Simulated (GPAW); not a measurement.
# propane-1,3-dithiol between two Ag chains: converging a transmission, part 4 of 4

How do the numerical settings move the conductance of propane-1,3-dithiol between two Ag chains?

GPAW 26.7.0; GPAW LCAO, PAW setups; Landauer transmission from Green's functions with principal layers (ASE), zero bias.

So far, conductance (G₀): step 2 (the reference run) 0.171; step 12 (energies [-3, 3, 0.2] eV) 0.140; step 13 (energies [-3, 3, 0.1] eV) 0.173; step 14 (energies [-3, 3, 0.025] eV) 0.169; step 15 (energies [-3, 3, 0.0125] eV) 0.169.

### Step 17. Broadening: eta = 1e-06

The broadening keeps the Green's functions finite; too large a value absorbs electrons where channels are open and leaks them where none are.

This step: GPAW LCAO, PAW setups; Landauer transmission from Green's functions with principal layers (ASE), zero bias (GPAW 26.7.0).

Input file run.py:

```python
import json
import numpy as np
from ase import Atoms
from ase.transport.calculators import TransportCalculator
from gpaw import GPAW, FermiDirac
from gpaw.lcao.tools import get_lcao_hamiltonian
from scipy.linalg import eigh

# The junction with lead layers at both ends, along the third cell vector
device = Atoms(
    ['Ag', 'Ag', 'Ag', 'Ag', 'Ag', 'Ag', 'S', 'H', 'H', 'C', 'H', 'C', 'H', 'C', 'H', 'H', 'S', 'Ag', 'Ag', 'Ag', 'Ag', 'Ag', 'Ag'],
    positions=[
        [5.84232, 5.93998, 1.33000],
        [5.84232, 5.93998, 3.99000],
        [5.84232, 5.93998, 6.65000],
        [5.84232, 5.93998, 9.31000],
        [5.84232, 5.93998, 11.97000],
        [5.84232, 5.93998, 14.63000],
        [6.76662, 4.13230, 15.98334],
        [8.43464, 5.02166, 17.45868],
        [8.43248, 3.25000, 17.46245],
        [7.79071, 4.13665, 17.48264],
        [6.27249, 5.02671, 18.73570],
        [6.91837, 4.13900, 18.73570],
        [6.26804, 3.25450, 18.73571],
        [7.79071, 4.13667, 19.98876],
        [8.43250, 3.25003, 20.00895],
        [8.43463, 5.02170, 20.01271],
        [6.76663, 4.13230, 21.48806],
        [5.84232, 5.93998, 22.84141],
        [5.84232, 5.93998, 25.50141],
        [5.84232, 5.93998, 28.16141],
        [5.84232, 5.93998, 30.82141],
        [5.84232, 5.93998, 33.48141],
        [5.84232, 5.93998, 36.14141]],
    cell=[[11.68464, 0.0, 0.0], [0.0, 11.87997, 0.0], [0.0, 0.0, 37.47141]],
    pbc=True)

# One principal layer of the lead: the first 4 atoms of the device
lead = Atoms(
    ['Ag', 'Ag', 'Ag', 'Ag'],
    positions=[
        [5.84232, 5.93998, 1.33000],
        [5.84232, 5.93998, 3.99000],
        [5.84232, 5.93998, 6.65000],
        [5.84232, 5.93998, 9.31000]],
    cell=[[11.68464, 0.0, 0.0], [0.0, 11.87997, 0.0], [0.0, 0.0, 10.64]],
    pbc=True)

settings = dict(mode='lcao', basis='dzp', xc='PBE', h=0.2,
                occupations=FermiDirac(0.1), maxiter=250,
                mixer=dict(beta=0.1, nmaxold=8, weight=100.0),
                convergence=dict(density=0.0001))
energies = np.arange(-3, 3 + 1e-9, 0.075)
eta = 1e-06
n1, n2 = 1, 1
# k and -k transmit alike, so half of the mesh across the current serves
mesh = [(i, j) for i in range(n1) for j in range(n2) if (i, j) <= (-i % n1, -j % n2)]
weights = np.array([1 if (i, j) == (-i % n1, -j % n2) else 2 for i, j in mesh]) / (n1 * n2)

# [... helper functions left out ...]
fermi_lead = ground_state(lead, (1, 1, 11), 'lead.txt')
fermi_device = ground_state(device, (1, 1, 2), 'device.txt')
# [... loop over the mesh left out, but for ...]
        # Shift the lead onto the potential of the device's first layer
        shift = ((H[:, 0, 0] - H0[:, 0, 0]) / S0[0, 0]).real.mean()
# [...]
kT = 8.617333e-5 * 300
bias = [0.1, 0.2, 0.5, 1.0, 1.5, 2.0]
# [... integrals and printing left out ...]
```

The run is started by

```sh
$ OMP_NUM_THREADS=1 OPENBLAS_NUM_THREADS=2 python run.py
```

The log of the run:

```text
basis functions: device 419, principal layer 108
Fermi level: lead -4.1818 eV, device -4.1476 eV; lead shifted by 0.0062 eV
largest coupling past the next layer 3.56e-05 eV, largest misfit of the first layer 0.063 eV
  E-E_F (eV)   T (one spin)  [channel counts left out]
    -3.000    4.2685e-02
    -2.925    1.2429e-03
    -2.850    1.2021e-04
    -2.775    9.0709e-02
    -2.700    4.8727e-01
    -2.625    7.5073e-01
    -2.550    9.1761e-01
    -2.475    5.1283e-01
    -2.400    2.8736e-01
    -2.325    2.0291e-01
    -2.250    2.3836e-01
    -2.175    8.8725e-02
    -2.100    6.2618e-02
    -2.025    4.5458e-02
    -1.950    3.2399e-02
    -1.875    2.0357e-02
[...]
2.475    7.7981e-04
     2.550    8.2550e-04
     2.625    9.1161e-04
     2.700    1.0598e-03
     2.775    1.3130e-03
     2.850    1.7702e-03
     2.925    2.7383e-03
     3.000    1.2265e-02
conductance at 300 K: 0.1713 G0 a cell; thermopower 80.6 uV/K
current from the zero-bias T(E) at 0.1 V: 1.4082 uA
current from the zero-bias T(E) at 0.2 V: 3.2736 uA
current from the zero-bias T(E) at 0.5 V: 8.9431 uA
current from the zero-bias T(E) at 1.0 V: 10.065 uA
current from the zero-bias T(E) at 1.5 V: 13.129 uA
current from the zero-bias T(E) at 2.0 V: 21.958 uA
```

The job ended after 92 s (2 threads of Arm Neoverse V2, shared host; peak memory 2.1 GiB).

Numbers from this step:

- conductance: 0.1713 G₀
- transmission at the Fermi level (one spin): 0.1404

One spin. Transmission, zone mean against energy, zero at the Fermi level:

```tsv
energy (eV)	transmission, zone mean
-3.000	0.0427
-2.475	0.513
-2.025	0.0455
-1.500	0
-0.975	0.803
-0.600	0.288
-0.525	0.0525
-0.150	0.997
0.000	0.140
0.525	0.0122
0.975	0.00472
1.500	0.00197
2.025	9.5e-4
2.475	7.8e-4
3.000	0.0123
```

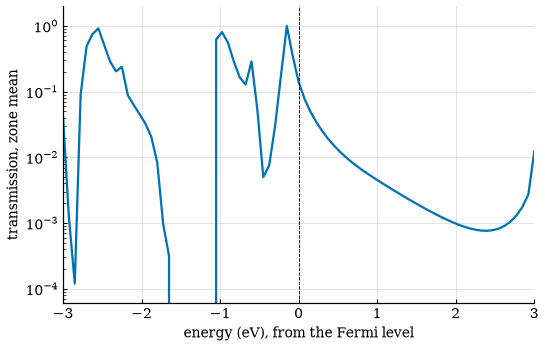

Transmission, zone mean against energy.

Not self-consistent under bias; the bias window is split evenly. Table of current through one cell, from the zero-bias transmission by bias:

```tsv
bias (V)	current through one cell, from the zero-bias transmission (μA)
0.100	1.41
0.200	3.27
0.500	8.94
1.000	10.1
1.500	13.1
2.000	22.0
```

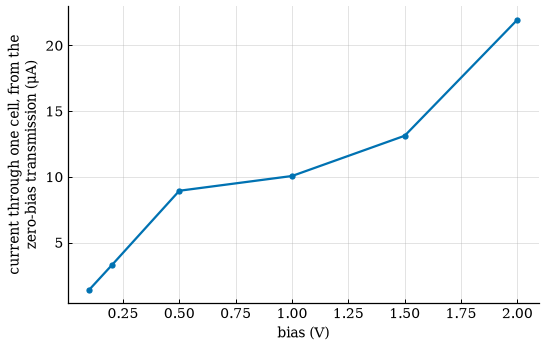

Current through one cell, from the zero-bias transmission, plotted against bias.

The conductance, 0.171 G₀, lies 0.3 % above that of the base run. One computed point stands apart from its neighbours (T = 0.997 at -0.15 eV, between 0.176 and 0.347), which enters the thermal average.

### Step 18. Broadening: eta = 0.001

run.py: that of step 17 with these lines changed.

```diff
@@ -54,3 +54,3 @@
 energies = np.arange(-3, 3 + 1e-9, 0.075)
-eta = 1e-06
+eta = 0.001
 n1, n2 = 1, 1
```

The log of the run:

```text
basis functions: device 419, principal layer 108
Fermi level: lead -4.1818 eV, device -4.1476 eV; lead shifted by 0.0062 eV
largest coupling past the next layer 3.56e-05 eV, largest misfit of the first layer 0.063 eV
  E-E_F (eV)   T (one spin)  [channel counts left out]
    -3.000    3.9365e-02
    -2.925    1.2020e-03
    -2.850    1.1749e-04
    -2.775    8.4744e-02
    -2.700    4.6578e-01
    -2.625    7.1696e-01
    -2.550    8.7381e-01
    -2.475    4.8798e-01
    -2.400    2.7733e-01
    -2.325    1.9390e-01
    -2.250    1.7492e-01
    -2.175    8.5910e-02
    -2.100    6.0561e-02
    -2.025    4.3844e-02
    -1.950    3.1096e-02
    -1.875    1.9371e-02
[...]
2.475    7.7301e-04
     2.550    8.1814e-04
     2.625    9.0325e-04
     2.700    1.0497e-03
     2.775    1.3000e-03
     2.850    1.7518e-03
     2.925    2.7082e-03
     3.000    1.1622e-02
conductance at 300 K: 0.16687 G0 a cell; thermopower 79.35 uV/K
current from the zero-bias T(E) at 0.1 V: 1.3693 uA
current from the zero-bias T(E) at 0.2 V: 3.1668 uA
current from the zero-bias T(E) at 0.5 V: 8.5746 uA
current from the zero-bias T(E) at 1.0 V: 9.6654 uA
current from the zero-bias T(E) at 1.5 V: 12.603 uA
current from the zero-bias T(E) at 2.0 V: 20.758 uA
```

Run time: 87 s. Hardware: 2 threads; peak memory 2.1 GiB.

Numbers from this step:

```yaml
conductance: 0.1669 G₀
transmission_at_the_fermi_level_one_spin: 0.1374
```

One spin. Table of transmission, zone mean by energy, zero at the Fermi level:

```tsv
energy (eV)	transmission, zone mean
-3.0000	0.0394
-2.7750	0.0847
-2.5500	0.874
-2.4750	0.488
-2.2500	0.175
-2.0250	0.0438
-1.7250	9.3e-4
-1.5000	1.7e-9
-1.2750	1.7e-9
-0.9750	0.738
-0.7500	0.158
-0.6000	0.273
-0.5250	0.0503
-0.2250	0.171
-0.1500	0.936
0.0000	0.137
0.2250	0.0339
0.5250	0.0120
0.7500	0.00714
0.9750	0.00467
1.2750	0.00280
1.5000	0.00195
1.7250	0.00139
2.0250	9.5e-4
2.2500	7.8e-4
2.4750	7.7e-4
2.7750	0.00130
3.0000	0.0116
```

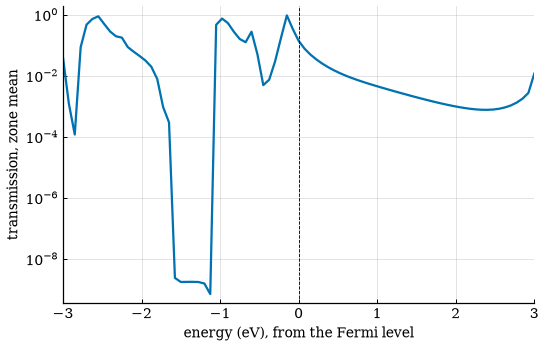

Transmission, zone mean, plotted against energy.

Not self-consistent under bias; the bias window is split evenly. The current through one cell, from the zero-bias transmission by bias:

```tsv
bias (V)	current through one cell, from the zero-bias transmission (μA)
0.100	1.37
0.200	3.17
0.500	8.57
1.000	9.67
1.500	12.6
2.000	20.8
```

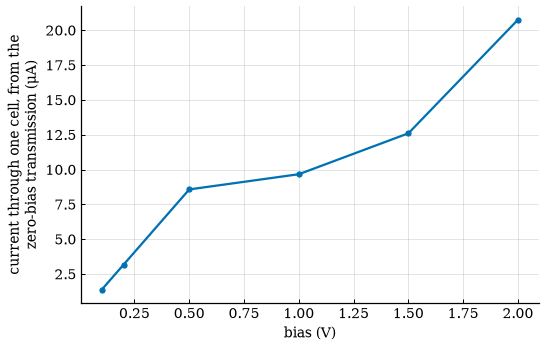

Current through one cell, from the zero-bias transmission against bias.

The conductance, 0.167 G₀, lies 2.3 % below that of the base run. One computed point stands apart from its neighbours (T = 0.936 at -0.15 eV, between 0.171 and 0.337), which enters the thermal average.

### Step 19. Broadening: eta = 0.01

run.py: that of step 18 with these lines changed.

```diff
@@ -54,3 +54,3 @@
 energies = np.arange(-3, 3 + 1e-9, 0.075)
-eta = 0.001
+eta = 0.01
 n1, n2 = 1, 1
```

The log of the run:

```text
basis functions: device 419, principal layer 108
Fermi level: lead -4.1818 eV, device -4.1476 eV; lead shifted by 0.0062 eV
largest coupling past the next layer 3.56e-05 eV, largest misfit of the first layer 0.063 eV
  E-E_F (eV)   T (one spin)  [channel counts left out]
    -3.000    2.0725e-02
    -2.925    9.2644e-04
    -2.850    1.0318e-04
[...]
2.925    2.4444e-03
     3.000    7.7241e-03
conductance at 300 K: 0.13207 G0 a cell; thermopower 69.39 uV/K
current from the zero-bias T(E) at 0.1 V: 1.0689 uA
current from the zero-bias T(E) at 0.2 V: 2.3769 uA
current from the zero-bias T(E) at 0.5 V: 6.0072 uA
current from the zero-bias T(E) at 1.0 V: 6.8568 uA
current from the zero-bias T(E) at 1.5 V: 8.8402 uA
current from the zero-bias T(E) at 2.0 V: 13.191 uA
```

It took 86 s on 2 threads; peak memory 2.1 GiB.

The conductance, 0.132 G₀, lies 23 % below that of the base run. One computed point stands apart from its neighbours (T = 0.548 at -0.15 eV, between 0.126 and 0.257), which enters the thermal average.

### Step 20. Broadening: eta = 0.05

run.py: that of step 19 with these lines changed.

```diff
@@ -54,3 +54,3 @@
 energies = np.arange(-3, 3 + 1e-9, 0.075)
-eta = 0.01
+eta = 0.05
 n1, n2 = 1, 1
```

The log of the run:

```text
basis functions: device 419, principal layer 108
Fermi level: lead -4.1818 eV, device -4.1476 eV; lead shifted by 0.0062 eV
largest coupling past the next layer 3.56e-05 eV, largest misfit of the first layer 0.063 eV
  E-E_F (eV)   T (one spin)  [channel counts left out]
    -3.000    3.1325e-03
    -2.925    5.0542e-04
    -2.850    2.0386e-04
[...]
2.925    1.4607e-03
     3.000    2.7444e-03
conductance at 300 K: 0.048017 G0 a cell; thermopower 39.58 uV/K
current from the zero-bias T(E) at 0.1 V: 0.37566 uA
current from the zero-bias T(E) at 0.2 V: 0.76331 uA
current from the zero-bias T(E) at 0.5 V: 1.6445 uA
current from the zero-bias T(E) at 1.0 V: 1.9657 uA
current from the zero-bias T(E) at 1.5 V: 2.3363 uA
current from the zero-bias T(E) at 2.0 V: 2.795 uA
```

The job ended after 87 s (2 threads; peak memory 2.1 GiB).

The conductance, 0.0480 G₀, lies 72 % below that of the base run.

### Step 21. Convergence in the broadening

The runs and the base run on one axis.

This step: convergence of the conductance (GPAW 26.7.0).

Table of conductance by log10 of the broadening in eV:

```tsv
log10 of the broadening in eV	conductance (G₀)
-6.00	0.171
-4.00	0.171
-3.00	0.167
-2.00	0.132
-1.30	0.0480
```

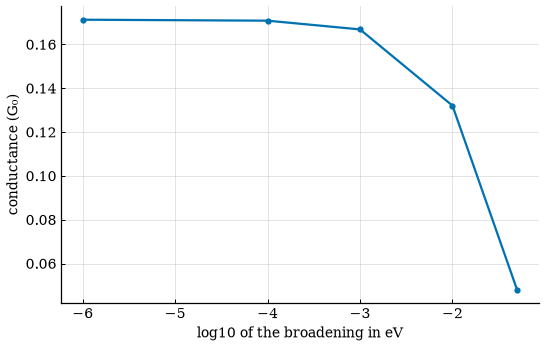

Conductance, plotted against log10 of the broadening in eV.

### Step 22. What came out

```
conductance at the base settings                         : 0.171 G₀
range over the k-points along the junction cell (1 to 6) : 0.165 to 0.171 G₀
range over the width of the vacuum box (7.7 to 15.7 Å)   : 0.171 to 0.188 G₀
range over the energy step (0.0125 to 0.2 eV)            : 0.140 to 0.173 G₀
range over the broadening (1.0e-6 to 0.05 eV)            : 0.0480 to 0.171 G₀
```

In words: At the base settings the conductance, averaged at 300 K, is 0.171 G₀. In the k-points along the junction cell, 2 already gives the conductance within 3 % of the finest value tried; currents at finite bias may need more. In the width of the vacuum box, 8.7 Å already gives the conductance within 3 % of the finest value tried; currents at finite bias may need more. In the energy step, 0.1 eV already gives the conductance within 3 % of the finest value tried; currents at finite bias may need more. In the broadening, 0.001 eV already gives the conductance within 3 % of the finest value tried; currents at finite bias may need more. Over the ranges tried, the broadening moves it most, counted as a ratio. The geometry was built from estimated bond lengths and not relaxed, so the numbers describe this model structure. Semilocal functionals put molecular levels too near the Fermi level, so such conductances usually come out too high, and chain electrodes have a sharper density of states than real ones. An evenly spaced straight chain is an idealisation: free chains tend to dimerise, zigzag or, where a band edge lies near the Fermi level, turn magnetic. The currents use the zero-bias T(E) throughout, which holds only while the bias is small against the distance to the nearest feature. Within about eight thermal energies of the Fermi level ln T(E) bends sharply from one computed energy to the next, or the lead's channel count changes, so the thermal averages, above all the thermopower, rest on an interpolation that may be rough.

[Logs are printed without paths, hosts, clocks, repeated set-up lines and the standing remarks that a program may print on its own settings, such as how far it seeks lower states.]

[Hosts, paths, dates, database ids (printed as entryN), source tags and the programs' standing remarks are cut or masked in the printed files.]
